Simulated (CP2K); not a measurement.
**GFN2-xTB run of C2H7N (dimethylamine)**

Aim: the energy change on altering one bond length of C2H7N (dimethylamine) at GFN2-xTB, from 2 runs. 

The calculation is run with CP2K 2026.2.

6 further runs of the same task are left out: 3 that didn't finish, 3 set aside as unsound or not needed.

## (1) The system as given

The species is C2H7N (10 atoms), meant as a singlet with charge 0. SMILES: `CNC`. Geometry: relaxed at PBE0-D4/def2-TZVP.

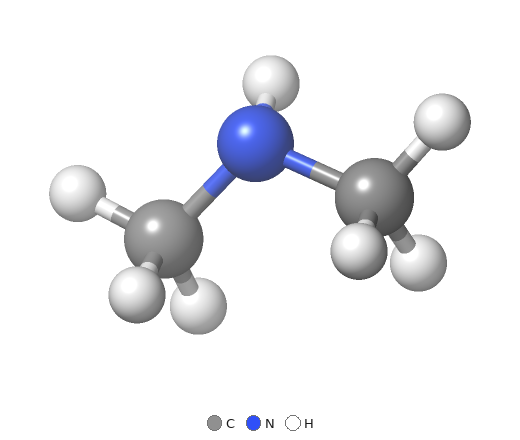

Viewed from a chosen angle; carbon grey, nitrogen blue, hydrogen white.

## (2) The energy at GFN2-xTB

The input, molecule.xyz:

```xyz
10

C     -0.856700     0.407300    -0.748800
N     -0.459900    -0.174400     0.512500
C      0.945800    -0.503900     0.558500
H     -1.910600     0.690500    -0.714000
H     -0.740700    -0.334800    -1.544500
H     -0.268400     1.295100    -1.038900
H     -0.689100     0.456900     1.268600
H      1.158300    -1.294800    -0.167100
H      1.207400    -0.885700     1.547500
H      1.613700     0.343700     0.326200
```

The input, run.inp:

```
&GLOBAL
 PROJECT run
 RUN_TYPE ENERGY
 PRINT_LEVEL MEDIUM
&END GLOBAL

&FORCE_EVAL
 METHOD QUICKSTEP
 &DFT
  &QS
   METHOD XTB
   EPS_DEFAULT 1.0E-10
   &XTB
    GFN_TYPE TBLITE
    &TBLITE
     METHOD GFN2
    &END TBLITE
    CHECK_ATOMIC_CHARGES F
   &END XTB
  &END QS
  &POISSON
   PERIODIC NONE
   POISSON_SOLVER ANALYTIC
  &END POISSON
  &SCF
   SCF_GUESS ATOMIC
   EPS_SCF 1.0E-07
   MAX_SCF 150
   ADDED_MOS 8
   &DIAGONALIZATION
    ALGORITHM STANDARD
   &END DIAGONALIZATION
   &MIXING
    METHOD DIRECT_P_MIXING
    ALPHA 0.4
   &END MIXING
  &END SCF
  &PRINT
   &MOMENTS
    PERIODIC F
    REFERENCE COM
    MAX_MOMENT 1
   &END MOMENTS
   &MO ON
    ENERGIES T
    OCCUPATION_NUMBERS T
    NDIGITS 6
    &EACH
     QS_SCF 0
    &END EACH
    ADD_LAST NUMERIC
   &END MO
   &HIRSHFELD OFF
   &END HIRSHFELD
  &END PRINT
 &END DFT
 &SUBSYS
  &CELL
   ABC 15.5 14.6 15.1
   PERIODIC NONE
  &END CELL
  &TOPOLOGY
   COORD_FILE_NAME molecule.xyz
   COORD_FILE_FORMAT XYZ
   &CENTER_COORDINATES
   &END CENTER_COORDINATES
  &END TOPOLOGY
 &END SUBSYS
&END FORCE_EVAL
```

The run is started by

```console
$ OMP_NUM_THREADS=1 cp2k.psmp -i run.inp > run.out 2>&1
```

Output:

```text
CP2K| version string:                                       CP2K version 2026.2
[...]
 GLOBAL| Method name                                                        CP2K
[...]
 GLOBAL| Run type                                                         ENERGY
[...]
                             - Atoms:                                         10
[...]
                             - Spherical basis functions:                     19
[...]
 Number of electrons:                                                         20
[...]
  *** SCF run converged in    11 steps ***
[...]
  Fermi energy:                                                 0.02801902844721
[...]
 TB_DIPOLE| Moment [Debye]          0.10641542       0.25112475       0.02816910
 TB_DIPOLE| Derivative [a.u.]       0.00000000       0.00000000       0.00000000
[...]
 ENERGY| Total FORCE_EVAL ( QS ) energy [hartree]            -10.754006111088612
[...]
```

Run time: 0.24 s. Hardware: 1 thread of Arm Neoverse V1, shared host.

## (3) The distorted shape, same level

The input, molecule.xyz:

```xyz
10

C     -1.190667    -0.016522    -0.632644
N     -0.793867    -0.598222     0.628656
C      0.611833    -0.927722     0.674656
H     -2.244567     0.266678    -0.597844
H     -1.074667    -0.758622    -1.428344
H     -0.602367     0.871278    -0.922744
H     -1.023067     0.033078     1.384756
H      0.824333    -1.718622    -0.050944
H      0.873433    -1.309522     1.663656
H      1.613700     0.343700     0.326200
```

The input, calc.inp:

```
&FORCE_EVAL
  METHOD QUICKSTEP
  &DFT
    &QS
      METHOD XTB
      EPS_DEFAULT 1.0E-10
      &XTB
        GFN_TYPE TBLITE
        &TBLITE
          METHOD GFN2
        &END TBLITE
        CHECK_ATOMIC_CHARGES F
      &END XTB
    &END QS
    &POISSON
      PERIODIC NONE
      POISSON_SOLVER ANALYTIC
    &END POISSON
    &SCF
      SCF_GUESS ATOMIC
      EPS_SCF 1.0E-07
      MAX_SCF 150
      ADDED_MOS 8
      &DIAGONALIZATION
        ALGORITHM STANDARD
      &END DIAGONALIZATION
      &MIXING
        METHOD DIRECT_P_MIXING
        ALPHA 0.4
      &END MIXING
    &END SCF
    &PRINT
      &MOMENTS
        PERIODIC F
        REFERENCE COM
        MAX_MOMENT 1
      &END MOMENTS
      &MO ON
        ENERGIES T
        OCCUPATION_NUMBERS T
        NDIGITS 6
        &EACH
          QS_SCF 0
        &END EACH
        ADD_LAST NUMERIC
      &END MO
      &HIRSHFELD OFF
      &END HIRSHFELD
    &END PRINT
  &END DFT
  &SUBSYS
    # vacuum box
    &CELL
      ABC 15.9 14.6 15.1
      PERIODIC NONE
    &END CELL
    &TOPOLOGY
      COORD_FILE_NAME molecule.xyz
      COORD_FILE_FORMAT XYZ
      &CENTER_COORDINATES
      &END CENTER_COORDINATES
    &END TOPOLOGY
  &END SUBSYS
&END FORCE_EVAL
&GLOBAL
  PROJECT calc
  RUN_TYPE ENERGY
  PRINT_LEVEL MEDIUM
&END GLOBAL
```

The run is started by

```console
$ OMP_NUM_THREADS=1 cp2k.psmp -i calc.inp -o calc.out
```

Output:

```text
CP2K| version string:                                       CP2K version 2026.2
[...]
 GLOBAL| Method name                                                        CP2K
[...]
 GLOBAL| Run type                                                         ENERGY
[...]
                             - Atoms:                                         10
[...]
                             - Spherical basis functions:                     19
[...]
 Number of electrons:                                                         20
[...]
  *** SCF run converged in    13 steps ***
[...]
  Fermi energy:                                                -0.23583087678781
[...]
 TB_DIPOLE| Moment [Debye]         -1.17042652      -0.31288371       0.05945016
 TB_DIPOLE| Derivative [a.u.]       0.00000000       0.00000000       0.00000000
[...]
 ENERGY| Total FORCE_EVAL ( QS ) energy [hartree]            -10.694915639225560
[...]
```

Wall time 0.24 s (1 thread of Arm Neoverse V1, shared host).

## (4) Results

Level: GFN2-xTB.

| quantity | value |
| --- | --- |
| first shape: total energy | -10.75401 Eh |
| first shape: dipole moment (from atomic charges alone) | 0.27 D |
| first shape: HOMO energy | -9.62 eV |
| first shape: LUMO energy | 1.66 eV |
| first shape: HOMO–LUMO gap | 11.28 eV |
| first shape: dispersion energy | -9.20 kJ/mol |
| distorted shape: total energy | -10.69492 Eh |
| distorted shape: dipole moment (from atomic charges alone) | 1.21 D |
| distorted shape: HOMO energy | -10.09 eV |
| distorted shape: LUMO energy | -5.52 eV |
| distorted shape: HOMO–LUMO gap | 4.57 eV |
| distorted shape: dispersion energy | -11.12 kJ/mol |
| energy change with the C3–H10 bond stretched from 1.104 to 1.656 Å | 1.608 eV |

**Reading.** One bond (distorted shape) is far stretched, which a spin-restricted single reference describes badly. With the C3–H10 bond stretched from 1.104 to 1.656 Å the energy rises by 1.61 eV (155 kJ/mol). The first shape isn't relaxed at this level, so the change isn't measured from a minimum. A restricted reference can't describe the breaking bond well at this length. The dipole (first shape) comes from point charges on the atoms alone, without atomic dipoles, so it is partial. The dipole (distorted shape) comes from point charges on the atoms alone, without atomic dipoles, so it is partial.
